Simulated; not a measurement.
Geometry relaxation, with input and output: AlHCl

System: AlHCl, multiplicity 2.
Method: r2SCAN/def2-SVP, UKS.

Figures and captions count atoms from 1; the log counts them from 0 in places.

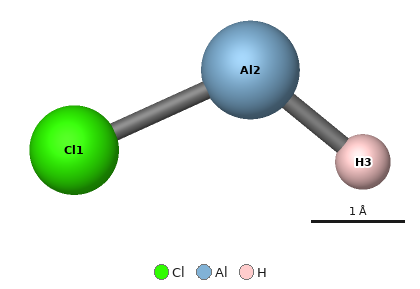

Fig. 1: The input geometry (ball-and-stick view, seen on its broad side; atoms are numbered from 1 in the order of the input). Sticks mark near contacts. Bond lengths as drawn: Al–Cl 2.10 Å and Al–H 1.58 Å.

## The input
```yaml
crystal:
  periodic: [false, false, false]
  atoms:
    - {symbol: Cl, position_ang: [-2.499300, -1.527200, -0.126900]}
    - {symbol: Al, position_ang: [-0.425400, -1.314700, 0.144500]}
    - {symbol: H, position_ang: [0.379500, -2.632000, 0.480000]}
basis:
  gaussian:
    orbitals: def2-SVP
magnetization:
  spin_polarized: true
  initial_magnetization: 1
hamiltonian:
  xc: r2scan
relax: {}
```

Machine: 1 thread of Arm Neoverse V1, 24 GiB of memory available, shared host.

Run as:
```bash
dft run molecule.yaml --threads 1 --pin off --max-ram 3480MiB --events-out events.jsonl --progress --plain --runs-dir runs
```

## What the program printed
```
The last accepted step is kept in runs//last_step.txt (removed where the run ends without a failure and the disk answers)
Functional definition: r2SCAN
  name "r2SCAN"
  parameter k0 = 0.174
  parameter k1 = 0.065
  parameter a1 = 4.9479
  exchange = r2scan_x(k0 = k0, k1 = k1, a1 = a1)
  correlation = r2scan_c
446 factors; their error is unknown
mean field evaluation 1: about -19128.0507 eV, gradient 9.6e0 eV
mean field evaluation 2: about -19128.0957 eV, gradient 9.9e0 eV
mean field evaluation 4: about -19128.7320 eV, gradient 3.5e-1 eV
mean field evaluation 8: about -19128.7031 eV, gradient 8.1e-3 eV
mean field evaluation 16: about -19128.7031 eV, gradient 3.0e-5 eV
mean field -19128.70314471 eV, -702.9668746673 hartree, gradient 3.0e-5 eV, S^2 0.753293; 0 other end points of the search recorded, 0 dependent functions left out
the calculation of the forces begins
reference -19128.70315633 eV, -702.9668750946 hartree; 16, 15 occupied and 25, 26 virtual orbitals, 446 factors
relax step   1: F+E_penalty+E_count = -19128.70314471 eV  Δ(F+E_penalty+E_count) = +0.000e0 eV  max|allowed force component| = 3.355e-1 eV/Å  Δτ_max = 0.0000 Å  (29 SCF iters, accepted)
these checks for a lower state are left out or cut short: starts, cluster_reference, orbital_swaps, neighbouring_geometries, increment
446 factors; their error is unknown
mean field -19128.71087728 eV, -702.9671588342 hartree, gradient 9.7e-6 eV, S^2 0.753538; 0 other end points of the search recorded, 0 dependent functions left out
the calculation of the forces begins
reference -19128.71088887 eV, -702.9671592599 hartree; 16, 15 occupied and 25, 26 virtual orbitals, 446 factors
relax step   2: F+E_penalty+E_count = -19128.71087728 eV  Δ(F+E_penalty+E_count) = -7.733e-3 eV  max|allowed force component| = 7.191e-2 eV/Å  Δτ_max = 0.0166 Å  (33 SCF iters, accepted)
these checks for a lower state are left out or cut short: starts, cluster_reference, orbital_swaps, neighbouring_geometries, increment
446 factors; their error is unknown
mean field -19128.71122687 eV, -702.9671716815 hartree, gradient 2.5e-5 eV, S^2 0.753614; 0 other end points of the search recorded, 0 dependent functions left out
the calculation of the forces begins
reference -19128.71123845 eV, -702.9671721068 hartree; 16, 15 occupied and 25, 26 virtual orbitals, 446 factors
relax step   3: F+E_penalty+E_count = -19128.71122687 eV  Δ(F+E_penalty+E_count) = -3.496e-4 eV  max|allowed force component| = 2.618e-3 eV/Å  Δτ_max = 0.0038 Å  (27 SCF iters, accepted)
446 factors; their error is unknown
mean field evaluation 32: about -19128.7411 eV, gradient 3.8e-2 eV
```

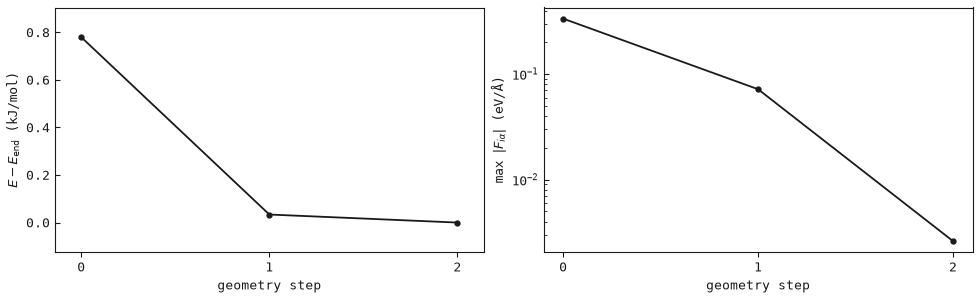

Fig. 2: Progress of the relaxation, step by step (the first geometry is step 0 here and step 1 in the log).

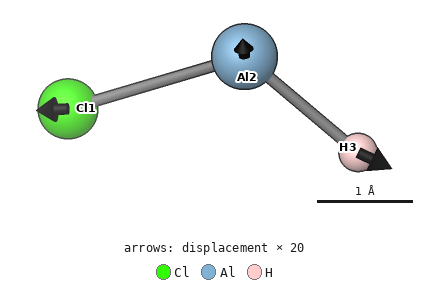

Fig. 3: The starting structure with the displacements as black arrows, magnified 20 times (ball-and-stick view, seen at a tilt). The two geometries are laid on each other by the best rigid fit. H3 moves most after the best rigid fit: 0.020 Å. Largest moves by element: H 0.020 Å, Cl 0.018 Å, Al 0.011 Å. Among the contacts that change: Al2–H3 1.580 → 1.607 Å, Cl1–Al2 2.102 → 2.123 Å. The energy falls by 0.78 kJ/mol in 2 geometry steps. Largest force component: 0.34 eV/Å at the start, 0.0026 eV/Å at the end. (Atoms are counted from 1 in the order of the input.)

```
mean field -19128.71122687 eV, -702.9671716815 hartree, gradient 2.5e-5 eV, S^2 0.753614; 1 other end points of the search recorded, 0 dependent functions left out
the calculation of the forces begins
reference -19128.71123845 eV, -702.9671721068 hartree; 16, 15 occupied and 25, 26 virtual orbitals, 446 factors
Total energy: -19128.71123845 eV, -702.9671721068 hartree
Atom 0 at    -2.516808    -1.524610    -0.129912 Å, force    -0.002618     0.000355    -0.000445 eV/Å
Atom 1 at    -0.422658    -1.304193     0.143177 Å, force     0.001505    -0.000146     0.000246 eV/Å
Atom 2 at     0.394266    -2.645098     0.484335 Å, force     0.001113    -0.000209     0.000199 eV/Å
Dipole moment:     0.288888     0.119474     0.023027 e Å
```

## Trajectory as extended XYZ (Å, eV, eV/Å), 3 frames, from step=1 to step=3
```
3
Properties=species:S:1:pos:R:3:forces:R:3 step=1 energy=-19128.70314
Cl   -2.4993   -1.5272   -0.1269   -0.3355  -0.0359  -0.0437
Al   -0.4254   -1.3147    0.1445    0.1632   0.3216  -0.0288
H     0.3795   -2.6320    0.4800    0.1722  -0.2857   0.0724
3
Properties=species:S:1:pos:R:3:forces:R:3 step=2 energy=-19128.71088
Cl   -2.5140   -1.5245   -0.1295   -0.0590  -0.0084  -0.0073
Al   -0.4233   -1.3073    0.1436    0.0237   0.0719  -0.0083
H     0.3922   -2.6421    0.4835    0.0353  -0.0635   0.0157
3
Properties=species:S:1:pos:R:3:forces:R:3 step=3 energy=-19128.71123
Cl   -2.5168   -1.5246   -0.1299   -0.0026   0.0004  -0.0004
Al   -0.4227   -1.3042    0.1432    0.0015  -0.0001   0.0002
H     0.3943   -2.6451    0.4843    0.0011  -0.0002   0.0002
```

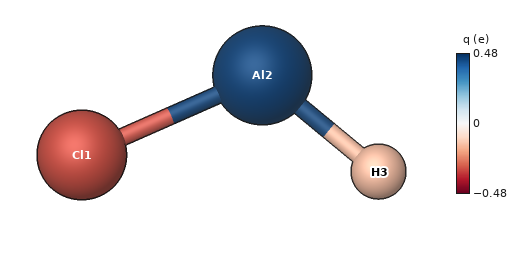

Fig. 4: Mulliken charges, as the colour of each atom (ball-and-stick view, seen on its broad side; atoms are numbered from 1 in the order of the input). By element: Cl −0.30, Al +0.46 and H −0.15 e.

## Summary

| quantity | value |
| --- | --- |
| outcome | converged |
| total energy | −702.967172 hartree |
| basis functions | 41 |
| largest force | 0.003 eV/Å |
| ⟨S²⟩ | 0.754 |
| SCF solution under orbital rotations | stable |
| dipole moment | 1.51 D |
| wall time | 9.9 s |
| peak memory | 0.12 GiB |
